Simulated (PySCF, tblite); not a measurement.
# C₄H₈BrCl₃Si: geometry, infrared bands and NMR shifts

Aim: predict the infrared bands and NMR shifts of C₄H₈BrCl₃Si (`CC[C@@H](Cl)[Si@@](Cl)(Br)CCl`).

Computed with tblite 0.8.0 and PySCF 2.14.0, with density-fitted response routines of our own, on a single molecule in the gas phase. Atoms count from 0, in the outputs and in this text.

## 1. The starting structure

17 atoms, charge 0, multiplicity 1; geometry from: force field or distance geometry start.

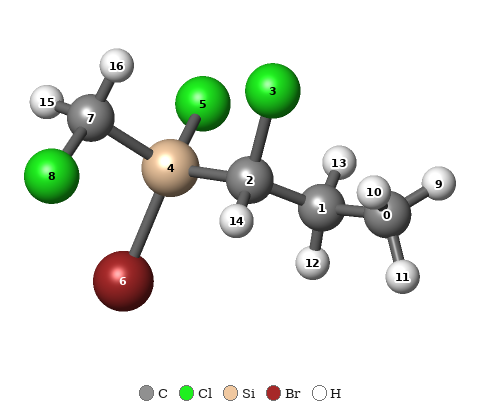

The starting geometry (carbon grey, chlorine green, silicon light orange, bromine red, hydrogen white), atoms numbered.

## 2. Optimising the geometry with GFN2-xTB

Job settings and geometry (Å):

```
{"job": {"kind": "relax", "xc": "GFN2-xTB", "basis": "xTB"}, "charge": 0, "multiplicity": 1}
C     -2.624300     0.505100     0.150000
C     -1.400900    -0.008200    -0.587800
C     -0.143400     0.239000     0.250300
Cl    -0.381000    -0.613100     1.774800
Si     1.342400    -0.430700    -0.601900
Cl     1.051800    -2.395300    -1.218500
Br     1.941000     0.811400    -2.398000
C      2.774700    -0.356000     0.621000
Cl     3.222000     1.320600     1.004700
H     -3.414300    -0.272500     0.217300
H     -2.408900     0.842400     1.174100
H     -3.045000     1.399700    -0.397700
H     -1.343100     0.503400    -1.534200
H     -1.548400    -1.118000    -0.689600
H     -0.070400     1.341600     0.472500
H      3.623700    -0.884000     0.208300
H      2.417100    -0.873400     1.544800
```

Run with:

```sh
> OMP_NUM_THREADS=1 python probes_run.py task.json out
```

The driver reads the jobs from task.json and runs them one after another.

The log of the run:

```text
step      E/eV     max force
  0    -875.37373    2.070
  1    -875.57117    0.756
  2    -875.63151    0.501
  3    -875.65901    0.405
  4    -875.67697    0.332
  5    -875.69445    0.257
  6    -875.70689    0.257
  7    -875.71569    0.218
  8    -875.72242    0.193
  9    -875.72778    0.177
 10    -875.73143    0.166
 11    -875.73391    0.113
 12    -875.73604    0.116
 13    -875.73816    0.122
 14    -875.73996    0.147
 15    -875.74123    0.106
 16    -875.74218    0.091
 17    -875.74315    0.108
 18    -875.74427    0.100
 19    -875.74544    0.106
 20    -875.74670    0.085
 21    -875.74823    0.116
 22    -875.75011    0.142
 23    -875.75218    0.154
 24    -875.75405    0.128
 25    -875.75554    0.082
 26    -875.75704    0.131
 27    -875.75899    0.161
 28    -875.76112    0.136
 29    -875.76297    0.111
 30    -875.76471    0.109
 31    -875.76670    0.126
 32    -875.76920    0.155
 33    -875.77250    0.158
 34    -875.77674    0.183
 35    -875.78214    0.241
 36    -875.78916    0.315
 37    -875.79629    0.285
 38    -875.78785    0.579
 39    -875.80719    0.212
 40    -875.81164    0.158
 41    -875.81722    0.156
 42    -875.82594    0.235
 43    -875.82931    0.173
 44    -875.83363    0.172
 45    -875.83922    0.129
 46    -875.84180    0.147
 47    -875.84385    0.094
 48    -875.84512    0.077
 49    -875.84615    0.087
 50    -875.84798    0.108
 51    -875.84986    0.115
 52    -875.85153    0.083
 53    -875.85257    0.071
 54    -875.85334    0.072
 55    -875.85422    0.078
 56    -875.85539    0.075
 57    -875.85661    0.089
 58    -875.85766    0.084
 59    -875.85858    0.083
 60    -875.85955    0.079
 61    -875.86052    0.104
 62    -875.86147    0.073
 63    -875.86208    0.057
 64    -875.86236    0.054
 65    -875.86271    0.045
 66    -875.86325    0.063
 67    -875.86389    0.067
 68    -875.86448    0.057
 69    -875.86497    0.054
 70    -875.86547    0.049
 71    -875.86606    0.078
 72    -875.86661    0.071
 73    -875.86698    0.050
 74    -875.86719    0.030
 75    -875.86735    0.030
 76    -875.86751    0.036
 77    -875.86767    0.034
 78    -875.86783    0.031
 79    -875.86801    0.032
 80    -875.86825    0.039
 81    -875.86849    0.039
 82    -875.86865    0.032
 83    -875.86873    0.017
 84    -875.86879    0.016
 85    -875.86886    0.019
 86    -875.86895    0.025
 87    -875.86904    0.023
 88    -875.86912    0.023
 89    -875.86920    0.023
 90    -875.86931    0.027
 91    -875.86946    0.032
 92    -875.86960    0.027
 93    -875.86971    0.019
 94    -875.86981    0.021
 95    -875.86994    0.030
 96    -875.87009    0.031
 97    -875.87022    0.027
 98    -875.87032    0.020
 99    -875.87040    0.026
100    -875.87052    0.041
101    -875.87070    0.050
102    -875.87089    0.043
103    -875.87106    0.026
104    -875.87120    0.024
105    -875.87135    0.030
106    -875.87152    0.028
107    -875.87164    0.025
108    -875.87173    0.026
109    -875.87185    0.031
110    -875.87203    0.041
111    -875.87223    0.036
112    -875.87237    0.027
113    -875.87243    0.014
114    -875.87246    0.015
115    -875.87249    0.017
116    -875.87252    0.011
117    -875.87254    0.006
```

Along the way: (not every step is listed)

```csv
step,energy from step 0 (eV),largest force (eV/Å)
0,0.0000,2.0700
1,-0.1974,0.7563
2,-0.2578,0.5010
3,-0.2853,0.4052
4,-0.3032,0.3316
5,-0.3207,0.2572
6,-0.3332,0.2569
7,-0.3420,0.2181
8,-0.3487,0.1932
18,-0.3705,0.1002
28,-0.3874,0.1363
38,-0.4141,0.5785
48,-0.4714,0.0774
58,-0.4839,0.0838
68,-0.4907,0.0569
78,-0.4941,0.0306
88,-0.4954,0.0229
98,-0.4966,0.0203
108,-0.4980,0.0262
112,-0.4986,0.0271
113,-0.4987,0.0142
114,-0.4987,0.0154
115,-0.4988,0.0174
116,-0.4988,0.0114
117,-0.4988,0.0065
```

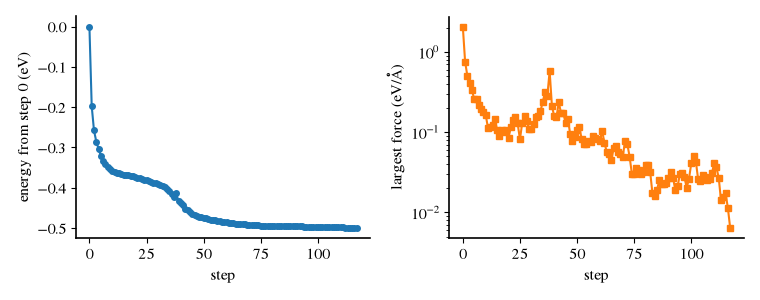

Energy and largest force along the relaxation.

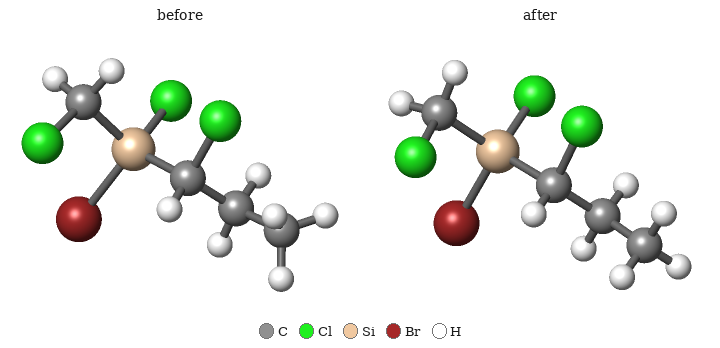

The geometry before (left) and after (right).

Close pairs (by a distance rule), those that changed most:

```csv
bond,before (Å),after (Å),change (Å)
C2–Si4,1.839,1.911,+0.072
Si4–Cl5,2.079,2.013,-0.066
Si4–Br6,2.264,2.217,-0.047
C0–H11,1.130,1.088,-0.043
C2–Cl3,1.763,1.805,+0.042
C2–H14,1.127,1.092,-0.035
C1–H13,1.124,1.092,-0.032
C7–H16,1.118,1.087,-0.030
```

The end geometry stands in the next job.

## 3. Vibrational analysis with GFN2-xTB

Job settings and geometry (Å):

```
{"job": {"kind": "ir", "xc": "GFN2-xTB", "basis": "xTB"}, "charge": 0, "multiplicity": 1}
C     -2.687501     0.625118     0.104677
C     -1.481414    -0.051142    -0.535171
C     -0.202211     0.159232     0.262536
Cl    -0.338534    -0.632524     1.878918
Si     1.362514    -0.585012    -0.544020
Cl     1.139462    -2.555008    -0.893898
Br     1.669612     0.491120    -2.458414
C      2.901759    -0.292975     0.545014
Cl     2.938055     1.403274     1.117459
H     -3.576204     0.448183    -0.495251
H     -2.862301     0.230587     1.102380
H     -2.528620     1.698466     0.179340
H     -1.326587     0.359829    -1.536770
H     -1.670682    -1.121695    -0.637817
H     -0.072253     1.222862     0.473412
H      3.827829    -0.461981    -0.001220
H      2.900078    -0.926303     1.428914
```

The log of the run:

```text
mode    cm-1     km/mol
  1      26.9      0.46
  2      33.3      1.78
  3      57.3      1.35
  4      65.9      2.24
  5      99.0      2.94
  6     110.3      4.91
  7     117.9      7.93
  8     136.0      2.51
  9     181.8      7.43
 10     193.9     15.16
 11     207.9      5.61
 12     245.8     12.11
 13     336.9     18.15
 14     368.3      3.74
 15     419.8     34.35
 16     520.6     63.02
 17     631.5     50.48
 18     670.5     24.92
 19     733.7     49.68
 20     757.1    146.74
 21     784.7     65.64
 22     835.7      7.43
 23     954.2      5.97
 24    1058.7      5.86
 25    1081.7     18.29
 26    1084.4     17.21
 27    1113.4      7.49
 28    1162.9     10.53
 29    1188.9      1.53
 30    1222.8      9.97
 31    1270.1      3.31
 32    1345.4      0.37
 33    1414.9     11.15
 34    1418.3     21.65
 35    1471.6      0.73
 36    1496.2      4.34
 37    1497.8      6.12
 38    2939.6     11.61
 39    2960.4     27.86
 40    2984.4     20.14
 41    2986.4      4.79
 42    2996.3      6.09
 43    3038.8     22.12
 44    3045.5     29.19
 45    3049.9     16.48
```

The strongest bands and the atoms that carry them (share of the mass-weighted mode):

```csv
cm⁻¹,km/mol,atoms
420,34.4,"Si4 56 %, Br6 12 %"
521,63.0,"Si4 57 %, Cl5 30 %"
632,50.5,"C2 50 %, Cl3 19 %"
734,49.7,"H15 30 %, H16 30 %, C7 23 %"
757,146.7,"C7 42 %, Si4 16 %, C2 13 %"
785,65.6,"C2 28 %, Si4 24 %, C7 19 %"
2960,27.9,H12 87 %
3046,29.2,"H10 56 %, H9 35 %"
```

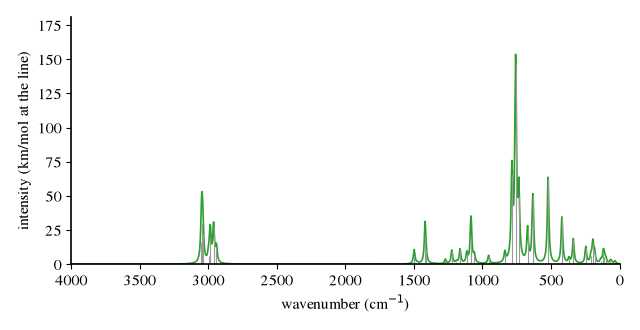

The infrared spectrum from these modes, unscaled. Lines are broadened to a width of 14 cm⁻¹ (Lorentzian).

## 4. Shielding tensors: PBE0/pcSseg-1

Settings changed since step 3:

```diff
@@ -1,2 +1,2 @@
-{"job": {"kind": "ir", "xc": "GFN2-xTB", "basis": "xTB"}, "charge": 0, "multiplicity": 1}
+{"job": {"kind": "nmr", "xc": "PBE0", "basis": "pcSseg-1"}, "charge": 0, "multiplicity": 1}
 C     -2.687501     0.625118     0.104677
```

Level: GIAO PBE0/pcSseg-1 NMR shielding, non-relativistic, gas phase.

The log of the run:

```text
coarse grid: 73192 points
cycle   1  E = -4400.1244663728  dE = -3.221e-01  |g| = 8.050e-01  |ddm| = 3.947e+00
cycle   2  E = -4400.1061762722  dE =  1.829e-02  |g| = 6.245e-01  |ddm| = 1.173e+00
cycle   3  E = -4400.1766705531  dE = -7.049e-02  |g| = 2.101e-01  |ddm| = 8.867e-01
cycle   4  E = -4400.1876101272  dE = -1.094e-02  |g| = 5.232e-02  |ddm| = 2.708e-01
cycle   5  E = -4400.1881166024  dE = -5.065e-04  |g| = 1.114e-02  |ddm| = 5.766e-02
cycle   6  E = -4400.1881485581  dE = -3.196e-05  |g| = 2.372e-03  |ddm| = 1.365e-02
cycle   7  E = -4400.1881496452  dE = -1.087e-06  |g| = 8.649e-04  |ddm| = 3.151e-03
final grid: 148048 points
cycle   8  E = -4400.1880749909  dE =  7.517e-08  |g| = 1.181e-03  |ddm| = 2.662e-03
cycle   9  E = -4400.1880746510  dE =  3.399e-07  |g| = 1.685e-03  |ddm| = 2.976e-03
cycle  10  E = -4400.1880753157  dE = -6.648e-07  |g| = 1.134e-04  |ddm| = 1.674e-03
cycle  11  E = -4400.1880753184  dE = -2.724e-09  |g| = 1.450e-05  |ddm| = 1.347e-04
cycle  12  E = -4400.1880753185  dE = -4.638e-11  |g| = 3.724e-06  |ddm| = 1.651e-05
converged SCF energy = -4400.1880753185

GIAO shielding tensors (ppm)
atom      isotropic    diamagn.    paramagn.     s11        s22        s33       span
  0 C      172.996     244.792     -71.796    156.167    173.532    189.289     33.122
  1 C      159.394     247.995     -88.602    150.585    155.116    172.480     21.894
  2 C      128.996     254.283    -125.287     98.072    128.879    160.038     61.966
  3 Cl     864.930    1148.745    -283.815    679.783    848.486   1066.520    386.738
  4 Si     320.404     875.487    -555.083    291.480    330.162    339.570     48.090
  5 Cl     907.799    1147.971    -240.172    827.139    892.048   1004.210    177.072
  6 Br    2541.868    3125.362    -583.494   2317.506   2460.824   2847.273    529.766
  7 C      147.670     252.292    -104.622    125.151    140.631    177.227     52.076
  8 Cl     923.632    1146.340    -222.708    827.109    843.210   1100.576    273.468
  9 H       30.462      27.070       3.392     25.160     27.296     38.932     13.772
 10 H       29.894      29.020       0.874     23.770     30.822     35.090     11.320
 11 H       31.004      28.856       2.148     26.244     28.942     37.826     11.581
 12 H       29.671      31.332      -1.661     21.804     32.262     34.949     13.144
 13 H       30.112      31.341      -1.229     24.533     31.802     34.002      9.469
 14 H       27.967      32.305      -4.338     25.745     26.850     31.308      5.563
 15 H       28.475      27.144       1.331     23.077     27.827     34.520     11.444
 16 H       28.161      29.130      -0.969     23.367     27.468     33.649     10.282
```

Wall time 87 s (1 thread of Arm Neoverse V1, shared host); peak memory 1.2 GiB.

The references, computed at this level on geometries of the same kind, shield at (ppm): 1H TMS 31.72, 13C TMS 186.9, 29Si TMS 349.2, 35Cl HCl 950, 79Br HBr 2622. Their shielding less the atom's gives the shift. The references are single molecules in the gas phase. Atoms listed in one row are averaged.

```csv
atoms,environment,σ (ppm),δ (ppm),δ scaled to CDCl3
C2,sp3 CH bonded to Cl and Si,129.0,57.9,54.6
C7,sp3 CH2 bonded to Cl and Si,147.7,39.3,36.4
C1,sp3 CH2,159.4,27.5,25.0
C0,methyl carbon,173.0,13.9,11.7
H14,hydrogen on an sp3 CH bonded to Cl and Si,27.97,3.75,3.64
H16,hydrogen on an sp3 CH2 bonded to Cl and Si,28.16,3.56,3.46
H15,hydrogen on an sp3 CH2 bonded to Cl and Si,28.47,3.24,3.16
H12,hydrogen on an sp3 CH2,29.67,2.05,2.03
H13,hydrogen on an sp3 CH2,30.11,1.60,1.62
"H9, H10, H11",hydrogen on a methyl carbon,30.45,1.26,1.30
Cl3,chlorine bonded to C,865,85,–
Cl5,chlorine bonded to Si,908,42,–
Cl8,chlorine bonded to C,924,26,–
Si4,"silicon bonded to 2 C, Br, Cl",320.4,28.8,–
Br6,bromine bonded to Si,2542,80,–
```

The scaled column applies a straight-line fit of computed shieldings to shifts measured in CDCl3, with any fitted terms for Cl, Br or S neighbours (root-mean-square error 0.16 ppm for H, 1.9 ppm for C).

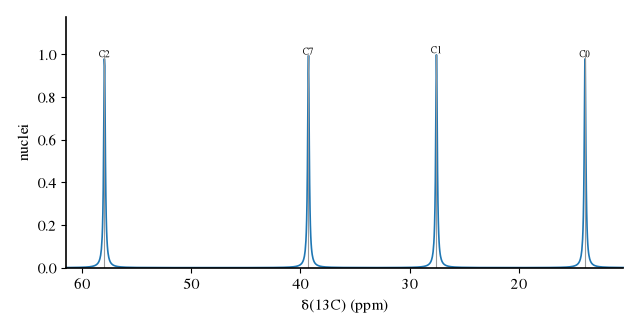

13C lines at the computed shifts, without couplings. Lines are broadened to a width of 0.18 ppm (Lorentzian).

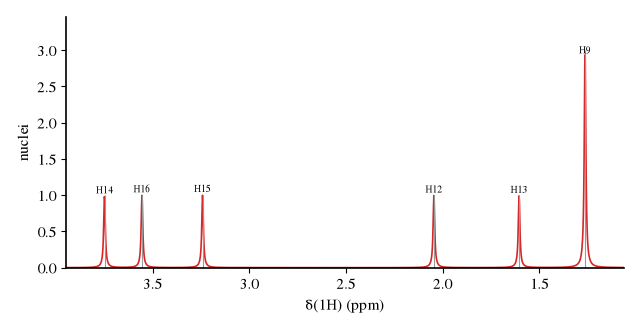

1H lines at the computed shifts, without couplings. Lines are broadened to a width of 0.01 ppm (Lorentzian).

Charges from the same density, by scheme (e):

```csv
atoms,Mulliken,IAO,Hirshfeld,ESP fit
C0,-0.24,-0.42,-0.12,-0.30
C1,-0.24,-0.25,-0.08,0.19
C2,-0.53,-0.36,-0.08,-0.46
Cl3,-0.12,-0.11,-0.04,-0.04
Si4,1.13,1.00,0.34,0.11
Cl5,-0.26,-0.27,-0.09,-0.04
Br6,-0.34,-0.24,-0.09,-0.03
C7,-0.49,-0.54,-0.13,-0.53
Cl8,-0.15,-0.09,-0.05,-0.08
```

Hirshfeld charges:

C0 -0.12; C1 -0.08; C2 -0.08; Cl3 -0.04; Si4 0.34; Cl5 -0.09; Br6 -0.09; C7 -0.13; Cl8 -0.05; H9 0.05; H10 0.03; H11 0.04; H12 0.04; H13 0.03; H14 0.04; H15 0.05; H16 0.05

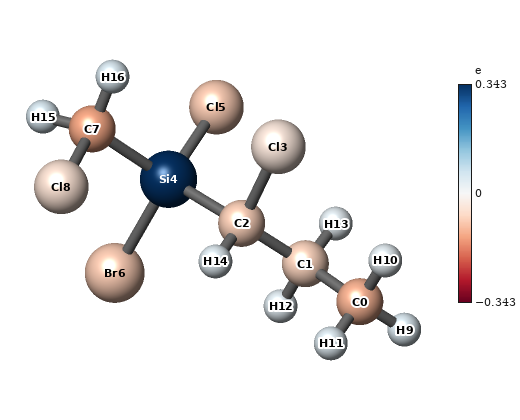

Hirshfeld charges, as colours on the atoms.

Mayer bond orders: C0–C1 1.06, C1–C2 0.99, C2–Cl3 0.98, C2–Si4 0.83, Si4–Cl5 1.07, Si4–Br6 0.96, Si4–C7 0.87, C7–Cl8 0.97.

Orbitals, density, ELF and potential are computed afterwards from the orbital file.

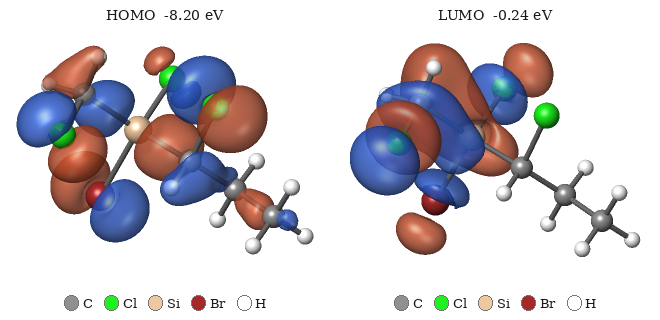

PBE0/pcSseg-1 orbitals near the gap, drawn at the value that encloses 70 % of each; the two colours are the two signs.

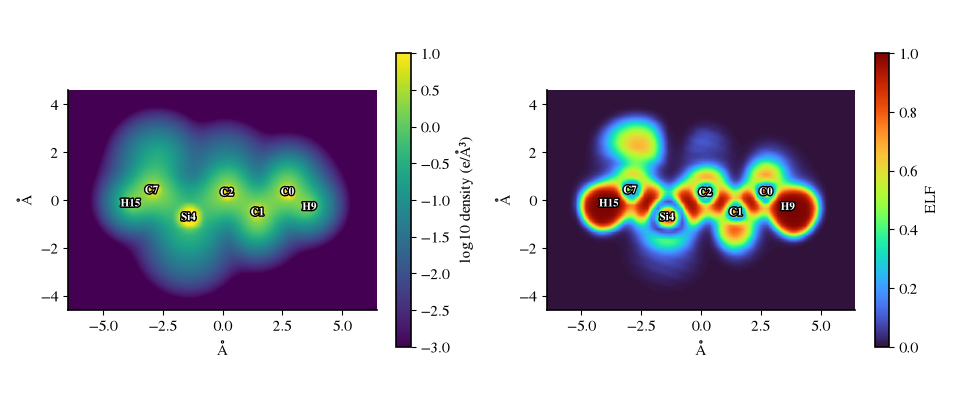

Density (left) and ELF (right) in a plane through or near 7 of the atoms.

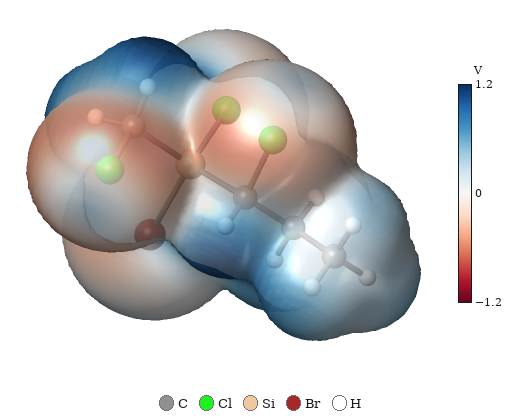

The potential that a unit positive charge feels on the 0.002 e/bohr³ surface, from -0.58 V near Cl3 to 1.20 V near H15.

## 5. Outcome

| quantity | value |
| --- | --- |
| strongest single infrared mode (GFN2-xTB) | 757 cm⁻¹, 147 km/mol |
| zero-point energy (GFN2-xTB) | 71.9 kcal/mol |
| 13C shifts against TMS (PBE0/pcSseg-1) | 57.9, 39.3, 27.5, 13.9 ppm |
| 1H shifts against TMS (PBE0/pcSseg-1, means over atoms taken as alike) | 3.75, 3.56, 3.24, 2.05, 1.60, 1.26 ppm |
| 35Cl shifts against HCl (PBE0/pcSseg-1) | 85, 42, 26 ppm |
| 29Si shifts against TMS (PBE0/pcSseg-1) | 28.8 ppm |
| 79Br shifts against HBr (PBE0/pcSseg-1) | 80 ppm |
| surface potential, least and greatest | -0.58 V and 1.20 V |

Over 117 steps the energy fell by 0.499 eV; of the close pairs, C2–Si4 changed most, 1.839 to 1.911 Å. No mode is imaginary among the 45: a minimum at this level. The strongest single mode, at 757 cm⁻¹, has its largest shares on C7, Si4 and C2 (the list is cut at 3 atoms). GFN2-xTB is a fitted tight-binding method: band positions and strengths are rough. Its intensities can rank the bands wrongly. C2 (sp3 CH bonded to Cl and Si) lies farthest downfield among carbon, at 57.9 ppm; deshielded by the electronegative neighbour. The most deshielded hydrogen is H14 (hydrogen on an sp3 CH bonded to Cl and Si), at 3.75 ppm: its carbon carries Cl, hence the downfield position. At PBE0/pcSseg-1: The largest span, 530 ppm, is at Br6, where the paramagnetic term is -583 ppm. Spin-orbit coupling is left out, which matters for shieldings and couplings at and beside the heavy atoms.
